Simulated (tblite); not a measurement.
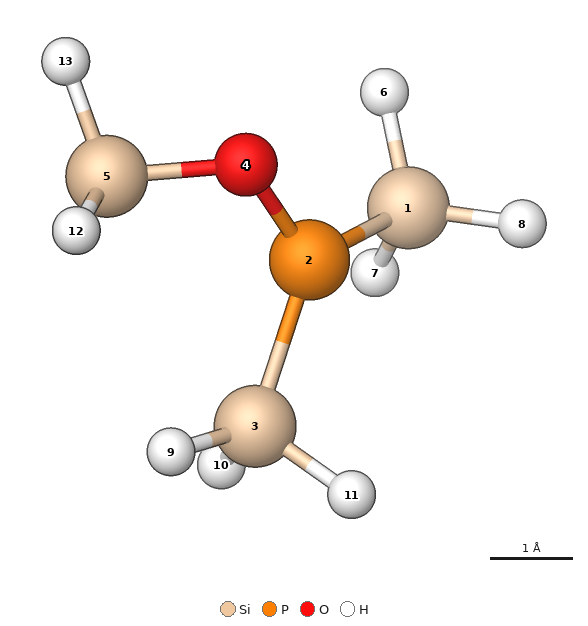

Figure 1. The starting structure (ball-and-stick view, seen at a tilt; atoms are numbered from 1 in the order of the input).

## Geometry relaxation of Si3PH8O (part 1 of 2)

Si3PH8O, multiplicity 2, computed with GFN2-xTB geometry optimisation, gas phase (tblite 0.8.0).

**Input**
```
{"job": {"kind": "relax", "xc": "GFN2-xTB", "basis": "xTB"}, "charge": 0, "multiplicity": 2}
Si     1.852758     1.514040     0.081493
P      0.204771     0.272564     0.742425
Si     0.404225    -1.855614     0.595222
O     -1.316400     0.961219     0.885373
Si    -2.551482     0.240554    -0.051976
H      1.294297     2.765556    -0.437873
H      2.550040     0.807106    -1.036074
H      2.763582     1.765271     1.158618
H     -0.797922    -2.630463     0.762531
H      1.061892    -2.246919    -0.655895
H      1.326546    -2.286939     1.689863
H     -3.336381    -0.682863     0.786635
H     -3.475902     1.362383    -0.407795
```

The first line tells a small driver script what to run in tblite; the rest is the geometry in Å.

Hardware: 1 CPU thread, shared host.

Run as:
```bash
OMP_NUM_THREADS=1 python <driver script> task.json out
```

**The program's output**
```
step      E/eV     max force
  0    -430.73061    1.736
  1    -430.89304    1.721
  2    -431.17591    1.822
  3    -431.32011    1.560
  4    -431.58557    1.296
  5    -431.69151    0.951
  6    -431.75826    0.579
  7    -431.79876    0.509
  8    -431.84534    0.532
  9    -431.88588    0.545
 10    -431.92109    0.374
 11    -431.93954    0.390
 12    -431.95624    0.304
 13    -431.97724    0.421
 14    -431.99780    0.342
 15    -432.01149    0.302
 16    -432.02073    0.223
 17    -432.02819    0.213
 18    -432.03664    0.244
 19    -432.04631    0.283
 20    -432.05381    0.231
 21    -432.05839    0.217
 22    -432.06156    0.134
 23    -432.06401    0.125
 24    -432.06543    0.073
 25    -432.06625    0.078
 26    -432.06749    0.103
 27    -432.06926    0.162
 28    -432.07119    0.157
 29    -432.07249    0.083
 30    -432.07311    0.064
 31    -432.07353    0.056
 32    -432.07407    0.078
 33    -432.07472    0.078
 34    -432.07547    0.100
 35    -432.07637    0.098
 36    -432.07743    0.078
 37    -432.07845    0.092
 38    -432.07925    0.085
 39    -432.08004    0.078
 40    -432.08137    0.141
 41    -432.08436    0.262
 42    -432.09075    0.415
 43    -432.09839    0.445
 44    -432.10413    0.290
 45    -432.09900    0.386
 46    -432.11096    0.090
 47    -432.11201    0.093
 48    -432.11577    0.135
 49    -432.11868    0.197
 50    -432.12282    0.205
 51    -432.12596    0.141
 52    -432.12806    0.093
 53    -432.12914    0.093
 54    -432.13025    0.093
 55    -432.13161    0.087
 56    -432.13301    0.126
 57    -432.13439    0.105
 58    -432.13616    0.104
 59    -432.13689    0.075
 60    -432.13753    0.068
 61    -432.13817    0.076
 62    -432.13904    0.088
 63    -432.14031    0.097
 64    -432.14171    0.097
 65    -432.14265    0.063
 66    -432.14313    0.056
 67    -432.14358    0.059
 68    -432.14444    0.096
 69    -432.14593    0.149
 70    -432.14788    0.151
 71    -432.14928    0.095
 72    -432.14993    0.050
 73    -432.15026    0.058
 74    -432.15051    0.042
 75    -432.15097    0.050
 76    -432.15125    0.063
 77    -432.15151    0.059
 78    -432.15174    0.048
 79    -432.15199    0.034
 80    -432.15214    0.029
 81    -432.15221    0.020
 82    -432.15224    0.011
 83    -432.15225    0.010
 84    -432.15227    0.010
 85    -432.15229    0.016
 86    -432.15232    0.020
 87    -432.15237    0.020
 88    -432.15241    0.015
 89    -432.15243    0.013
 90    -432.15245    0.012
 91    -432.15247    0.010
 92    -432.15248    0.010
 93    -432.15250    0.009
 94    -432.15251    0.010
 95    -432.15252    0.011
 96    -432.15255    0.012
 97    -432.15257    0.015
 98    -432.15260    0.014
 99    -432.15262    0.010
100    -432.15263    0.009
101    -432.15265    0.012
102    -432.15267    0.016
103    -432.15271    0.019
104    -432.15275    0.019
105    -432.15280    0.016
106    -432.15284    0.019
107    -432.15287    0.014
108    -432.15289    0.010
109    -432.15290    0.009
110    -432.15292    0.009
111    -432.15293    0.013
112    -432.15296    0.014
113    -432.15299    0.015
114    -432.15303    0.015
115    -432.15306    0.015
116    -432.15309    0.015
117    -432.15312    0.012
118    -432.15314    0.015
119    -432.15317    0.016
120    -432.15321    0.022
121    -432.15326    0.027
122    -432.15331    0.022
123    -432.15335    0.015
124    -432.15337    0.013
125    -432.15340    0.012
126    -432.15343    0.016
127    -432.15347    0.018
128    -432.15353    0.023
129    -432.15361    0.027
130    -432.15370    0.029
131    -432.15380    0.031
132    -432.15387    0.024
133    -432.15395    0.029
134    -432.15404    0.035
135    -432.15422    0.052
136    -432.15448    0.061
137    -432.15474    0.065
138    -432.15486    0.058
139    -432.15506    0.028
140    -432.15514    0.026
141    -432.15530    0.035
142    -432.15542    0.042
143    -432.15557    0.035
144    -432.15566    0.030
145    -432.15572    0.019
146    -432.15576    0.020
147    -432.15581    0.029
148    -432.15587    0.023
149    -432.15594    0.018
150    -432.15596    0.016
151    -432.15599    0.010
152    -432.15601    0.008
153    -432.15603    0.011
154    -432.15605    0.014
155    -432.15607    0.013
156    -432.15609    0.012
157    -432.15611    0.011
158    -432.15613    0.011
159    -432.15614    0.012
160    -432.15616    0.012
161    -432.15618    0.009
162    -432.15621    0.011
163    -432.15624    0.011
164    -432.15627    0.012
165    -432.15630    0.015
166    -432.15633    0.016
167    -432.15639    0.021
168    -432.15648    0.022
169    -432.15657    0.026
170    -432.15667    0.029
171    -432.15670    0.032
172    -432.15682    0.022
173    -432.15690    0.021
174    -432.15709    0.026
175    -432.15723    0.028
176    -432.15736    0.025
177    -432.15748    0.026
178    -432.15759    0.025
179    -432.15766    0.034
180    -432.15774    0.021
181    -432.15780    0.015
182    -432.15783    0.014
183    -432.15787    0.019
184    -432.15792    0.021
185    -432.15798    0.016
186    -432.15803    0.014
187    -432.15805    0.009
188    -432.15805    0.005
```

**Trajectory as extended XYZ (Å, eV, eV/Å), 28 frames, from step=0 to step=188**
```
13
Properties=species:S:1:pos:R:3:forces:R:3 step=0 energy=-430.73061
Si    1.8528    1.5140    0.0815   -0.1620   0.5480  -1.5270
P     0.2048    0.2726    0.7424   -0.1250   0.6450   1.5730
Si    0.4042   -1.8556    0.5952    0.4350  -1.2120   0.0390
O    -1.3164    0.9612    0.8854   -0.3450  -1.0120  -1.3670
Si   -2.5515    0.2406   -0.0520   -0.4070   0.9290   0.5990
H     1.2943    2.7656   -0.4379    0.0400   0.0230   0.0490
H     2.5500    0.8071   -1.0361   -0.1600   0.1410   0.4130
H     2.7636    1.7653    1.1586    0.3910   0.0120   0.5300
H    -0.7979   -2.6305    0.7625   -0.5340  -0.0600  -0.0010
H     1.0619   -2.2469   -0.6559    0.0130   0.0400  -0.0730
H     1.3265   -2.2869    1.6899   -0.1860   0.2650  -0.2740
H    -3.3364   -0.6829    0.7866    0.3860  -0.0390  -0.0230
H    -3.4759    1.3624   -0.4078    0.6530  -0.2790   0.0630
13
Properties=species:S:1:pos:R:3:forces:R:3 step=7 energy=-431.79876
Si    1.8008    1.5388    0.0331   -0.3550  -0.2070  -0.2750
P     0.2460    0.3003    1.1699   -0.1950   0.0100  -0.0260
Si    0.4041   -1.8885    0.5895    0.1940   0.1300   0.0830
O    -1.2249    0.8072    0.6058   -0.0240  -0.1220  -0.3740
Si   -2.6366    0.2519   -0.0474    0.0830  -0.0180   0.0210
H     1.2762    2.8399   -0.4709    0.1020  -0.4820   0.1270
H     2.5540    0.8083   -1.0348   -0.3500   0.2390   0.2260
H     2.7418    1.7515    1.1247    0.1350   0.0910   0.0950
H    -0.8750   -2.6212    0.7442    0.2280   0.2520  -0.0990
H     1.0587   -2.2552   -0.6965   -0.2660   0.1490   0.2190
H     1.3305   -2.2634    1.6750   -0.0800  -0.0750  -0.1490
H    -3.2841   -0.7320    0.8354    0.1590   0.2620  -0.0970
H    -3.4114    1.4484   -0.4153    0.3700  -0.2290   0.2490
13
Properties=species:S:1:pos:R:3:forces:R:3 step=14 energy=-431.99780
Si    1.7357    1.4646    0.1067   -0.0480   0.0860  -0.3200
P     0.1679    0.3335    1.2509    0.0550  -0.3200  -0.1080
Si    0.4510   -1.8342    0.6375    0.0290   0.2320   0.0090
O    -1.1552    0.7599    0.3782    0.0920  -0.0360  -0.0960
Si   -2.6077    0.1853   -0.1069    0.1960   0.1530  -0.1690
H     1.2289    2.7214   -0.4513   -0.1660  -0.0230   0.0930
H     2.4208    0.8192   -1.0286   -0.1140  -0.1530   0.0740
H     2.7402    1.7685    1.1072    0.2100   0.0130   0.2390
H    -0.8458   -2.5063    0.7102   -0.1210   0.0000   0.0830
H     0.9800   -2.1729   -0.6958    0.0290   0.1630   0.0490
H     1.3623   -2.3194    1.6717    0.0360  -0.0240  -0.0020
H    -3.2288   -0.6843    0.8598   -0.0920  -0.2270   0.2340
H    -3.2694    1.4506   -0.3271   -0.1050   0.1370  -0.0860
13
Properties=species:S:1:pos:R:3:forces:R:3 step=21 energy=-432.05839
Si    1.7378    1.4660    0.1227   -0.0550  -0.0270  -0.0040
P     0.1750    0.3179    1.2469   -0.1780   0.1090  -0.0590
Si    0.4587   -1.8194    0.6600    0.0030   0.0900   0.0110
O    -1.0729    0.7008    0.2226    0.0250  -0.1170   0.0500
Si   -2.5906    0.1923   -0.1196    0.1550   0.1250  -0.0160
H     1.1081    2.6815   -0.4019    0.0280  -0.0280   0.0660
H     2.3191    0.7304   -1.0124    0.0170   0.0140   0.0360
H     2.7645    1.7582    1.1300    0.0030   0.0010  -0.0870
H    -0.8619   -2.4385    0.7409   -0.0910  -0.0970   0.0470
H     0.9716   -2.0517   -0.6891    0.0670  -0.0060  -0.1280
H     1.3839   -2.3435    1.6547    0.0750  -0.0690   0.0720
H    -3.1771   -0.6839    0.8849    0.0250   0.0160   0.0220
H    -3.2363    1.4761   -0.3271   -0.0730  -0.0090  -0.0100
13
Properties=species:S:1:pos:R:3:forces:R:3 step=28 energy=-432.07119
Si    1.7152    1.4486    0.1336    0.0730   0.0170   0.1380
P     0.1435    0.3207    1.2644    0.0710   0.0430  -0.0220
Si    0.4674   -1.8129    0.6733   -0.0280  -0.0210   0.0250
O    -1.0388    0.6556    0.1477   -0.0400   0.0180  -0.0410
Si   -2.5810    0.2202   -0.1391   -0.0770   0.0100  -0.0090
H     1.0747    2.6690   -0.3583    0.0160  -0.0040  -0.0030
H     2.2891    0.7039   -0.9958   -0.0170   0.0100  -0.0280
H     2.7831    1.7564    1.0970   -0.0650  -0.0290  -0.0670
H    -0.8564   -2.4434    0.7702    0.0510  -0.0470  -0.0040
H     0.9767   -1.9978   -0.6926   -0.0070  -0.0110   0.0120
H     1.4004   -2.3692    1.6506    0.0250  -0.0050   0.0090
H    -3.1317   -0.6562    0.8880    0.0000   0.0280  -0.0330
H    -3.2623    1.4909   -0.3265   -0.0020  -0.0080   0.0230
13
Properties=species:S:1:pos:R:3:forces:R:3 step=35 energy=-432.07637
Si    1.7222    1.4484    0.1402   -0.0020  -0.0050   0.0450
P     0.1382    0.3281    1.2528   -0.0940  -0.0280  -0.0050
Si    0.4699   -1.8161    0.6868    0.0010  -0.0430  -0.0060
O    -1.0459    0.6542    0.1216    0.0100  -0.0350  -0.0030
Si   -2.5993    0.2429   -0.1510    0.0270   0.0210   0.0290
H     1.0855    2.6707   -0.3422   -0.0060   0.0640  -0.0200
H     2.2767    0.7112   -0.9993    0.0230  -0.0250  -0.0720
H     2.7975    1.7471    1.0894   -0.0110  -0.0230   0.0110
H    -0.8314   -2.4955    0.7842    0.0560   0.0260   0.0080
H     0.9791   -1.9968   -0.6813   -0.0110  -0.0080   0.0250
H     1.4180   -2.3724    1.6542   -0.0080   0.0480  -0.0080
H    -3.1329   -0.6436    0.8753   -0.0130   0.0110  -0.0370
H    -3.2976    1.5077   -0.3180    0.0280  -0.0030   0.0330
13
Properties=species:S:1:pos:R:3:forces:R:3 step=42 energy=-432.09075
Si    1.7006    1.4348    0.1565   -0.1610  -0.0010  -0.3830
P     0.0740    0.3189    1.2249    0.0880   0.0770  -0.0710
Si    0.4955   -1.8216    0.7242    0.0870  -0.0750  -0.0550
O    -1.0390    0.5588   -0.0179   -0.1150  -0.0610   0.0320
Si   -2.6376    0.3160   -0.1772    0.1410  -0.0710  -0.1080
H     1.1342    2.7155   -0.3053    0.0300  -0.1300   0.1140
H     2.2123    0.7392   -1.0496   -0.0640   0.0630   0.1980
H     2.7885    1.6573    1.0983    0.1060  -0.0060   0.1190
H    -0.7401   -2.6063    0.8419   -0.0360   0.0580   0.0670
H     0.9751   -2.0103   -0.6529    0.0320   0.0130   0.0260
H     1.4946   -2.2913    1.6868   -0.0130   0.0250  -0.0100
H    -3.1733   -0.6212    0.7911   -0.0430  -0.0960   0.0390
H    -3.3047    1.5960   -0.2082   -0.0530   0.2040   0.0310
13
Properties=species:S:1:pos:R:3:forces:R:3 step=49 energy=-432.11868
Si    1.6687    1.4249    0.1287   -0.0090   0.0250  -0.0010
P     0.0340    0.3116    1.1635    0.0480  -0.0680   0.0210
Si    0.5401   -1.8292    0.7414   -0.0250   0.0530   0.0820
O    -1.0604    0.4353   -0.1249   -0.1210   0.0410  -0.0220
Si   -2.6749    0.3764   -0.2181   -0.1030   0.1110   0.0760
H     1.1684    2.7532   -0.2414   -0.0270  -0.0300   0.0240
H     2.1553    0.7563   -1.0836    0.0240   0.0000  -0.0260
H     2.7479    1.5434    1.1126    0.0250  -0.0050  -0.0170
H    -0.6677   -2.6456    0.9335    0.0160   0.0610   0.0250
H     1.0007   -2.0327   -0.6347    0.0520  -0.0320  -0.0280
H     1.5667   -2.1906    1.7194    0.0250  -0.0400  -0.0180
H    -3.2341   -0.6266    0.6857   -0.0090   0.0520  -0.1140
H    -3.2645    1.7096   -0.0696    0.1050  -0.1670  -0.0020
13
Properties=species:S:1:pos:R:3:forces:R:3 step=56 energy=-432.13301
Si    1.6512    1.4126    0.1084   -0.0280  -0.0180  -0.0180
P    -0.0001    0.2980    1.1162    0.0690   0.0570   0.0500
Si    0.5849   -1.8246    0.7638   -0.0410  -0.0480  -0.0040
O    -1.1148    0.3840   -0.1706    0.1060  -0.0150   0.0430
Si   -2.7259    0.4365   -0.2306   -0.0140  -0.0930  -0.0670
H     1.1928    2.7704   -0.1903   -0.0510   0.0210  -0.0080
H     2.1455    0.7977   -1.1299   -0.0110  -0.0010  -0.0100
H     2.7261    1.4574    1.1007    0.0480  -0.0030   0.0110
H    -0.6039   -2.6472    1.0168   -0.0120  -0.0060   0.0100
H     1.0463   -2.0972   -0.6020    0.0210  -0.0050  -0.0120
H     1.6358   -2.1392    1.7325    0.0120   0.0040   0.0000
H    -3.3401   -0.6313    0.5443   -0.0380   0.0030  -0.0310
H    -3.2176    1.7687    0.0531   -0.0610   0.1040   0.0360
13
Properties=species:S:1:pos:R:3:forces:R:3 step=63 energy=-432.14031
Si    1.6541    1.4137    0.1036    0.0740   0.0270   0.0160
P     0.0300    0.2922    1.1401   -0.0790   0.0420  -0.0140
Si    0.5893   -1.8339    0.7747    0.0100  -0.0690  -0.0100
O    -1.1109    0.3900   -0.1367    0.0480  -0.0240   0.0810
Si   -2.7185    0.4533   -0.2394    0.0440   0.0140  -0.0130
H     1.1564    2.7634   -0.1842    0.0040  -0.0250   0.0120
H     2.1443    0.8134   -1.1451   -0.0370   0.0000   0.0030
H     2.7574    1.4551    1.0755   -0.0600   0.0230  -0.0640
H    -0.6101   -2.6413    1.0376    0.0370   0.0080  -0.0090
H     1.0661   -2.1160   -0.5860   -0.0330   0.0050   0.0010
H     1.6548   -2.1534    1.7282   -0.0270   0.0010   0.0140
H    -3.3907   -0.6226    0.4718    0.0080  -0.0420  -0.0210
H    -3.2420    1.7721    0.0724    0.0110   0.0420   0.0030
13
Properties=species:S:1:pos:R:3:forces:R:3 step=70 energy=-432.14788
Si    1.6438    1.4121    0.1032   -0.0200  -0.0480   0.0040
P     0.0448    0.2853    1.1825    0.0640  -0.0570   0.0140
Si    0.6000   -1.8465    0.7954   -0.0050   0.0930  -0.0290
O    -1.0870    0.3792   -0.0860   -0.1330   0.0290  -0.0640
Si   -2.6896    0.4803   -0.2570    0.0780  -0.0080   0.0520
H     1.1126    2.7471   -0.1670   -0.0240   0.0730  -0.0190
H     2.0824    0.8129   -1.1647   -0.0230  -0.0070   0.0100
H     2.7788    1.4865    1.0251    0.0220  -0.0010   0.0120
H    -0.6006   -2.6445    1.0492   -0.0530  -0.0520   0.0270
H     1.0408   -2.1087   -0.5819    0.0140   0.0050   0.0330
H     1.6581   -2.1778    1.7498    0.0180  -0.0180  -0.0010
H    -3.3944   -0.6332    0.3657    0.0270   0.0290  -0.0340
H    -3.2097    1.7933    0.0983    0.0350  -0.0360  -0.0040
13
Properties=species:S:1:pos:R:3:forces:R:3 step=77 energy=-432.15151
Si    1.6260    1.4140    0.1010   -0.0080  -0.0140   0.0060
P     0.0519    0.2734    1.2016    0.0140  -0.0050   0.0000
Si    0.6055   -1.8544    0.8166    0.0030   0.0190  -0.0080
O    -1.0793    0.3643   -0.0808    0.0070   0.0190  -0.0050
Si   -2.6703    0.5116   -0.2618    0.0050   0.0300  -0.0510
H     1.0831    2.7525   -0.1462   -0.0010   0.0150  -0.0050
H     2.0211    0.8159   -1.1810   -0.0170   0.0010   0.0030
H     2.7927    1.4844    0.9850    0.0000   0.0000   0.0060
H    -0.5857   -2.6670    1.0861   -0.0090  -0.0070   0.0090
H     1.0420   -2.1093   -0.5619    0.0050  -0.0100   0.0070
H     1.6780   -2.1852    1.7572    0.0010  -0.0090  -0.0030
H    -3.4094   -0.6281    0.2532   -0.0110  -0.0170   0.0260
H    -3.1755    1.8137    0.1434    0.0120  -0.0230   0.0150
```

Time and hardware: the GFN2-xTB geometry optimisation behind this (13 atoms in its input) needed 3.8 s of wall time on one thread of Intel Xeon 6975P-C. The machine was shared with other jobs.
